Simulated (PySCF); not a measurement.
NMR shielding calculation, with input and output: C4H2F3NO

- system: C4H2F3NO
- method: GIAO PBE0/pcSseg-1 NMR shielding, non-relativistic, gas phase (PySCF 2.14.0)

The geometry comes from this level: GFN2-xTB, MD frame at 800 fs, 200 K. It belongs to a series of runs on one base structure; here: MD frame at 800 fs, 200 K. Figures and captions count atoms from 1; the log counts them from 0 in places.

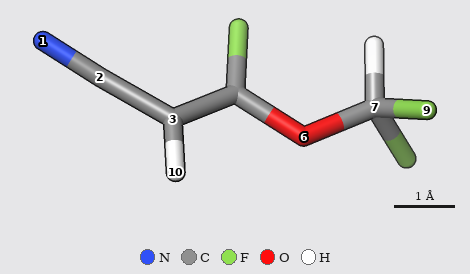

The structure (stick view, seen at a tilt; atoms are numbered from 1 in the order of the input).

The input:
```
{"job": {"kind": "nmr", "xc": "PBE0", "basis": "pcSseg-1", "pop": false}, "charge": 0, "multiplicity": 1}
N      3.447600     0.072300     1.891500
C      2.520100    -0.466300     1.493000
C      1.452100    -1.141300     0.863100
C      0.376500    -0.431500     0.536800
F      0.244300     0.897000     0.642300
O     -0.683700    -1.105400     0.008400
C     -1.713200    -0.445800    -0.611700
F     -2.883900    -0.780000    -0.007100
F     -1.836500    -0.965700    -1.873400
H      1.461200    -2.211100     0.747700
H     -1.622100     0.668700    -0.678700
```

The first line tells a small driver script what to run in PySCF; the rest is the geometry in Å.

Machine: 1 CPU thread, shared host.

Launch command:
```bash
OMP_NUM_THREADS=1 python <driver script> task.json out
```

Log:
```
coarse grid: 10992 points
cycle   1  E = -582.1212866204  dE =  1.662e+00  |g| = 1.070e+00  |ddm| = 3.132e+00
cycle   2  E = -581.6642602128  dE =  4.570e-01  |g| = 1.862e+00  |ddm| = 1.881e+00
cycle   3  E = -582.3229816677  dE = -6.587e-01  |g| = 3.117e-01  |ddm| = 1.399e+00
cycle   4  E = -582.3406296379  dE = -1.765e-02  |g| = 1.145e-01  |ddm| = 2.611e-01
cycle   5  E = -582.3430431309  dE = -2.413e-03  |g| = 3.839e-02  |ddm| = 9.324e-02
cycle   6  E = -582.3433484895  dE = -3.054e-04  |g| = 8.203e-03  |ddm| = 3.155e-02
cycle   7  E = -582.3433611133  dE = -1.262e-05  |g| = 2.444e-03  |ddm| = 6.410e-03
cycle   8  E = -582.3433623290  dE = -1.216e-06  |g| = 4.599e-04  |ddm| = 1.835e-03
final grid: 112592 points
cycle   9  E = -582.4253981814  dE = -3.735e-05  |g| = 1.011e-02  |ddm| = 2.286e-02
cycle  10  E = -582.4253796204  dE =  1.856e-05  |g| = 1.471e-02  |ddm| = 1.322e-02
cycle  11  E = -582.4254158721  dE = -3.625e-05  |g| = 1.105e-03  |ddm| = 7.973e-03
cycle  12  E = -582.4254160843  dE = -2.123e-07  |g| = 4.873e-04  |ddm| = 1.016e-03
cycle  13  E = -582.4254161231  dE = -3.880e-08  |g| = 1.647e-04  |ddm| = 3.636e-04
cycle  14  E = -582.4254161272  dE = -4.037e-09  |g| = 9.906e-05  |ddm| = 1.508e-04
cycle  15  E = -582.4254161291  dE = -1.965e-09  |g| = 1.103e-05  |ddm| = 7.086e-05
cycle  16  E = -582.4254161291  dE = -2.001e-11  |g| = 4.627e-06  |ddm| = 9.796e-06
```

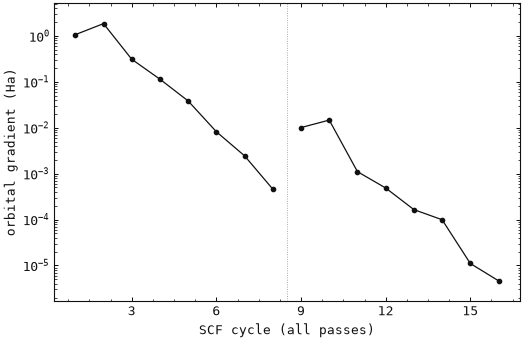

Convergence of the self-consistent field: orbital gradient against the SCF cycle. The dotted line marks the change from a coarse to the final integration grid. The first 8 cycles use a coarse grid, the final grid takes over at cycle 9, and the field converges after 16 cycles in all.

```
converged SCF energy = -582.4254161291

GIAO shielding tensors (ppm)
atom      isotropic    diamagn.    paramagn.     s11        s22        s33       span
  0 N      -63.163     338.852    -402.015   -235.084   -190.596    236.191    471.275
  1 C       71.220     258.312    -187.092    -43.852    -36.402    293.914    337.766
  2 C      120.263     254.364    -134.100     56.561    144.862    159.367    102.806
  3 C        9.776     250.132    -240.356    -92.683     60.171     61.841    154.524
  4 F      255.241     475.432    -220.191    162.904    283.870    318.950    156.045
  5 O      134.096     398.549    -264.453     83.740    153.896    164.651     80.910
  6 C       62.942     240.897    -177.955     44.371     63.065     81.390     37.019
  7 F      253.933     468.490    -214.557    148.967    274.898    337.935    188.968
  8 F      251.685     470.286    -218.602    141.617    269.169    344.267    202.651
  9 H       26.817      28.129      -1.313     22.615     28.463     29.372      6.756
 10 H       24.135      27.875      -3.741     20.702     24.741     26.960      6.258
```

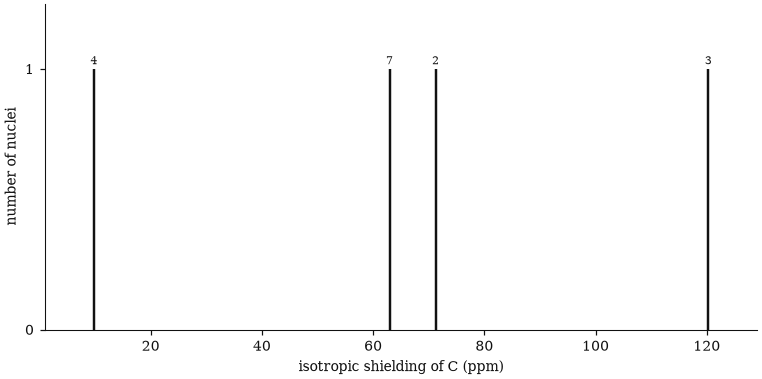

Isotropic shieldings of the carbon nuclei in this fixed geometry, labelled by atom number; shielding grows to the right, so chemical shift grows to the left. The least shielded is C4 (9.8 ppm), the most shielded C3 (120.3 ppm).

Summary:

```csv
quantity,value
outcome,converged
total energy,−582.425416 hartree
HOMO,−8.26 eV
LUMO,−1.56 eV
dipole moment,2.50 D
"isotropic shielding, N",−63.2 ppm
"isotropic shielding, C",9.8 to 120.3 ppm
"isotropic shielding, F",251.7 to 255.2 ppm
"isotropic shielding, O",134.1 ppm
"isotropic shielding, H",24.1 to 26.8 ppm
wall time,44 s
peak memory,0.75 GiB
```

Hardware used: one thread of Intel Xeon at 2.5 GHz. The machine was shared with other jobs.
